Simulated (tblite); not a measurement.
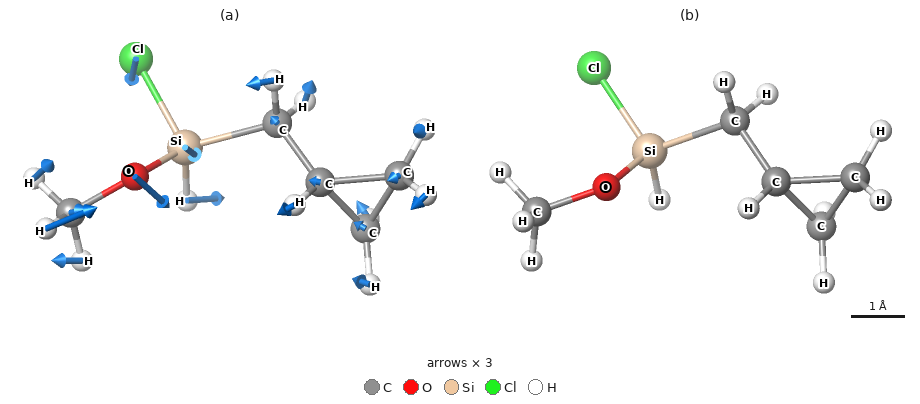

The structure of C5H11ClOSi before (left) and after (right) a relaxation, at one scale. The blue arrows give the displacements, magnified 3 times.

The picture is a ball-and-stick view, seen at a tilt.

Method: tblite 0.8.0, GFN2-xTB geometry optimisation, gas phase. 

Question: Describe what moved and what it gained.

Answer: The energy falls by 0.200 eV in 84 geometry steps. The largest move after the best rigid fit is that of an H atom, 0.42 Å. By element the largest moves are H 0.42 Å, O 0.40 Å, Cl 0.30 Å, Si 0.26 Å, C 0.16 Å. Near-neighbour distances that change, for instance: O–Si 1.670 → 1.618 Å, C–O 1.434 → 1.401 Å, H–Si 1.483 → 1.463 Å, Cl–Si 2.046 → 2.029 Å. Bond angles that change, for instance: C–O–Si 117.6° → 129.8°, O–Si–C 113.0° → 103.7°, O–Si–Cl 106.2° → 109.8°. Among other motions, torsion angles change about O–Si by about 25°.

The GFN2-xTB geometry optimisation behind this (19 atoms in its input) needed 0.65 s on one thread of Arm Neoverse V2, with a peak memory of 0.18 GiB. The host was shared with other jobs, which can slow a run.
